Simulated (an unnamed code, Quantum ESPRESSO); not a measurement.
# 1T-ZrSSe, 1 layer: the dipole at a withheld member of a series

**Set-up.** Quantum ESPRESSO 7.5, PBE, GBRV ultrasoft. Cell and atoms are relaxed without a field with a D3(BJ) correction and then held. Sawtooth field with dipole correction, 17 Å of vacuum in the starting cell, Fermi-Dirac smearing of 0.002 Ry; bands along a path at each field. The series steps the field along the normal.

| field along the normal | dipole (e Å) |
| --- | --- |
| 0 V/Å | 0.0020 |
| 0.05 V/Å | 0.0184 |
| 0.1 V/Å | 0.0347 |
| 0.2 V/Å | 0.0674 |
| 0.3 V/Å | 0.1002 |

**Question.** What is the dipole at 0.4 V/Å?

By hand: The rows at 0.2 V/Å and 0.3 V/Å give a slope of (0.1002 − (0.0674))/(0.3 − (0.2)) = 0.328, so a straight line gives 0.1330 e Å. A parabola through these and the row at 0.1 V/Å gives 0.1331 e Å.

**Check.** 0.1331 e Å. The line misses by −0.0001 and the parabola by 0.0000 e Å. Both misses are under 5 % of the step from the nearer row.

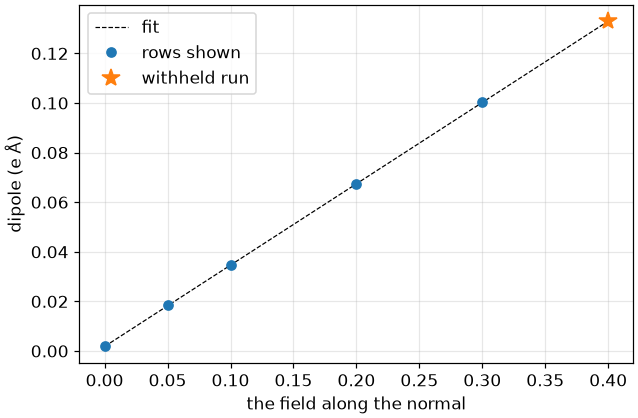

The rows shown, the fit and the withheld run.

Caveats: Ions are held; semilocal gaps are too small; in strong fields empty levels can belong to the vacuum; one stacking. Members without a usable value, or on the other side of zero field or charge, are not listed.

Measured cost of this study's runs, whether or not they are used above (PBE, ZrSeS, 3 atoms), all on 4 MPI ranks of Intel Xeon Platinum 8375C at 2.90GHz (Ice Lake), shared host:

| program | run | k-mesh | cutoff | runs | wall time |
| --- | --- | --- | --- | --- | --- |
| Quantum ESPRESSO's pw.x | SCF | 12×12×1 | 40 Ry | 11 | 39 to 52 s each |
| Quantum ESPRESSO's pp.x | post-processing | – | – | 11 | 1.5 to 1.6 s each |
| Quantum ESPRESSO's pw.x | bands at fixed density | – | 40 Ry | 11 | 17 to 18 s each |

Each time is that of one step. Some steps read the files of earlier runs, which need not all be listed here.
